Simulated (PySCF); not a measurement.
```json
{"atom": "N", "x (Å)": "3.5907", "y (Å)": "-0.6477", "z (Å)": "-0.6505"}
{"atom": "C", "x (Å)": "2.6564", "y (Å)": "-0.2512", "z (Å)": "-0.1236"}
{"atom": "C", "x (Å)": "1.4643", "y (Å)": "0.2473", "z (Å)": "0.5109"}
{"atom": "C", "x (Å)": "0.8275", "y (Å)": "1.3867", "z (Å)": "-0.3177"}
{"atom": "C", "x (Å)": "-0.4226", "y (Å)": "0.7329", "z (Å)": "-0.9112"}
{"atom": "N", "x (Å)": "-0.8314", "y (Å)": "-0.1944", "z (Å)": "0.1128"}
{"atom": "Si", "x (Å)": "-2.4150", "y (Å)": "-0.8178", "z (Å)": "0.3208"}
{"atom": "C", "x (Å)": "0.3675", "y (Å)": "-0.8486", "z (Å)": "0.5666"}
{"atom": "H", "x (Å)": "1.7274", "y (Å)": "0.5911", "z (Å)": "1.5148"}
{"atom": "H", "x (Å)": "1.5027", "y (Å)": "1.7650", "z (Å)": "-1.0838"}
{"atom": "H", "x (Å)": "0.5448", "y (Å)": "2.2084", "z (Å)": "0.3392"}
{"atom": "H", "x (Å)": "-0.1642", "y (Å)": "0.2102", "z (Å)": "-1.8447"}
{"atom": "H", "x (Å)": "-1.2178", "y (Å)": "1.4468", "z (Å)": "-1.1208"}
{"atom": "H", "x (Å)": "-2.7885", "y (Å)": "-1.8997", "z (Å)": "-0.6052"}
{"atom": "H", "x (Å)": "-2.4338", "y (Å)": "-1.3259", "z (Å)": "1.6920"}
{"atom": "H", "x (Å)": "-3.2931", "y (Å)": "0.3317", "z (Å)": "0.1122"}
{"atom": "H", "x (Å)": "0.2259", "y (Å)": "-1.2466", "z (Å)": "1.5720"}
{"atom": "H", "x (Å)": "0.6504", "y (Å)": "-1.6818", "z (Å)": "-0.0955"}
```

Geometry: GFN2-xTB.

Computed with PySCF 2.14.0, PBE0/pcSseg-1, SCF density, gas phase, non-relativistic.

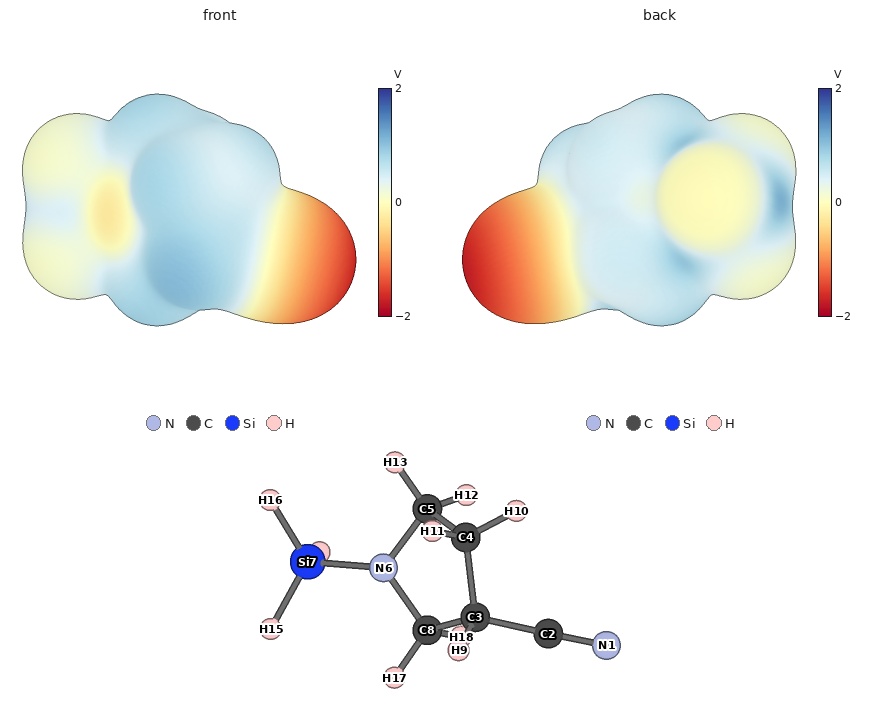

C5H10N2Si (SMILES N#C[C@H]1CCN([SiH3])C1). The molecular electrostatic potential painted on the density surface at 0.001 e/bohr³, seen from the front and from behind; the colour scale runs from red (negative) to blue (positive). The bare structure is drawn below in the same view.

Q: Describe the electrostatic potential map.

A: The most negative region (about −1.7 V) lies over N1, the most positive (about +1.0 V) over Si7 and H9. N1 is a likely acceptor of a hydrogen bond.

Timing: the PBE0/pcSseg-1 NMR shielding run behind this (18 atoms in its input) needed 36 s (wall time) on one thread of Arm Neoverse V2, with a peak memory of 0.85 GiB. The host was shared, so the time is rough.
